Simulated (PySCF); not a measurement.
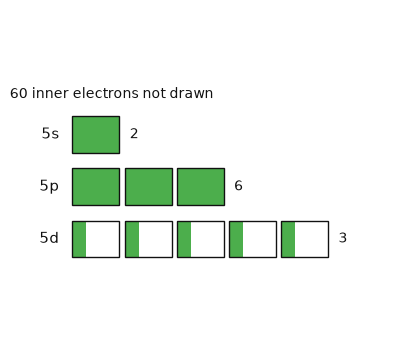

*The outer shells of the nominal configuration: a box for each of the 2l + 1 orbitals, shaded by the share of the shell that is filled, with the electron count at the right.*

Atomic calculation, with input and output: W³⁺

System: W³⁺, configuration 1s2 2s2 2p6 3s2 3p6 3d10 4s2 4p6 4d10 4f14 5s2 5p6 5d3, multiplicity 4.
Method: unrestricted r2SCAN0, x2c-QZVPPall, spin-free X2C-1e, Gaussian nucleus (PySCF).

**Input**
```python
from pyscf import gto, scf, dft, mp, cc
import basis_set_exchange as bse
mol = gto.M(atom="W 0 0 0", charge=3, spin=3, symmetry="D2h",
            basis=gto.basis.parse(bse.get_basis("x2c-QZVPPall", elements=["W"], fmt="nwchem", header=False)),
            nucmod="G")
mf = dft.UKS(mol, xc="HYB_MGGA_XC_R2SCAN0").sfx2c1e()
mf.irrep_nelec = {'Ag': (9, 9), 'B1g': (3, 2), 'B2g': (3, 2), 'B3g': (3, 2), 'Au': (1, 1), 'B1u': (6, 6), 'B2u': (6, 6), 'B3u': (6, 6)}
mf.kernel()
```

The script is an equivalent of what the driver set up; the driver started from orbitals of its own, so the log can be shorter than this script's would be, and it computed the properties (radii, ⟨L²⟩, response) afterwards. It held the occupations shell by shell, which the script's counts by irreducible representation don't always enforce.

Hardware: 1 thread of Arm Neoverse V1, 23 GiB of memory available, shared host.

Launched within a batch (the task file carries these settings):
```bash
OMP_NUM_THREADS=1 python <driver script> TASK.json OUT
```

**The program's output (extracts)**
```
damping factor = 0
level_shift factor = 0
DIIS = <class 'pyscf.scf.diis.CDIIS'>
diis_start_cycle = 1
diis_space = 10
diis_damp = 0
SCF conv_tol = 1e-09
SCF conv_tol_grad = None
number electrons alpha = 37  beta = 34
XC functionals = HYB_MGGA_XC_R2SCAN0
    M. Bursch, H. Neugebauer, S. Ehlert, and S. Grimme.,  J. Chem. Phys. 156, 134105 (2022)
cycle= 1 E= -16141.723985859  delta_E= -0.0205  |g|= 0.217  |ddm|= 0.647
cycle= 2 E= -16141.7226316453  delta_E= 0.00135  |g|= 0.268  |ddm|= 0.73
cycle= 3 E= -16141.7267956825  delta_E= -0.00416  |g|= 0.00215  |ddm|= 0.355
cycle= 4 E= -16141.7267960031  delta_E= -3.21e-07  |g|= 0.000519  |ddm|= 0.00253
cycle= 5 E= -16141.726796022  delta_E= -1.89e-08  |g|= 2.88e-05  |ddm|= 0.000926
cycle= 6 E= -16141.7267960221  delta_E= -1.16e-10  |g|= 9.05e-06  |ddm|= 5.65e-05
converged SCF energy = -16141.7267960221  <S^2> = 3.7530918  2S+1 = 4.0015456
```

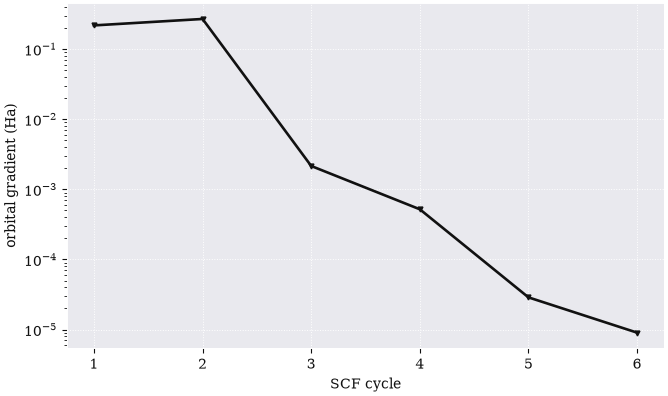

*Convergence: orbital gradient against the SCF cycle.*

The residual falls almost steadily, with no more than small rises or pauses. It goes from 0.22 to 9.1×10⁻⁶ in 6 steps.

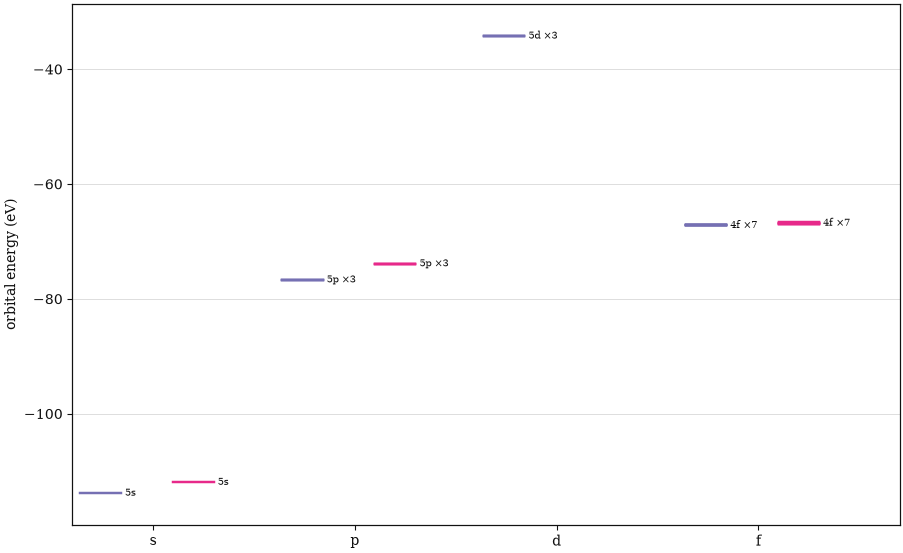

*Orbital energies of the mean field, from the top down to −113.8 eV, by angular momentum, α spin at the left of each column and β at the right; ×n counts the orbitals under one label.*

The highest filled orbital is 5d α at −34.2 eV, the lowest empty one d α at −29.5 eV.

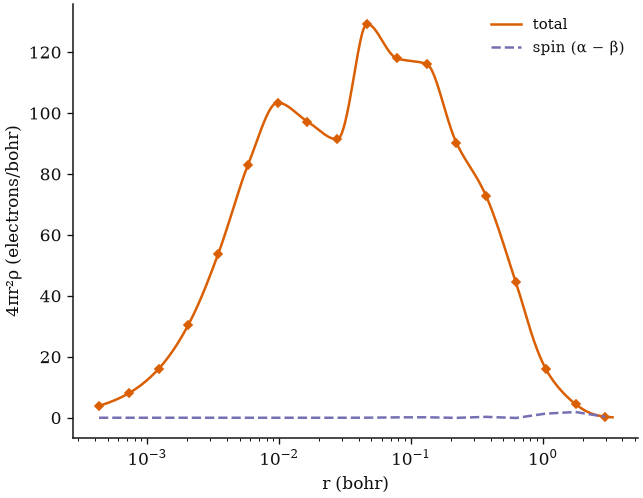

*Spherically averaged radial density 4πr²ρ of the mean field and its spin part; markers are the stored points, which are sparse, and the line is a monotone interpolation between them.*

The largest stored value is 129 electrons/bohr at r = 0.046 bohr. Root-mean-square radii of the shells: 4p 0.509, 4d 0.551, 4f 0.675, 5s 1.13, 5p 1.31, 5d 1.86 bohr.

**Summary**

- outcome: converged
- total energy: −16141.7268 hartree
- ⟨S²⟩: 3.753
- ⟨L²⟩: 12.02
- SCF iterations: 6
- wall time: 23 s

**Remarks**

Radii and densities are those of the two-component orbitals, without the picture-change correction, so the innermost s shells come out slightly too small (about 1 % for 1s near Z = 40, more for heavier atoms).
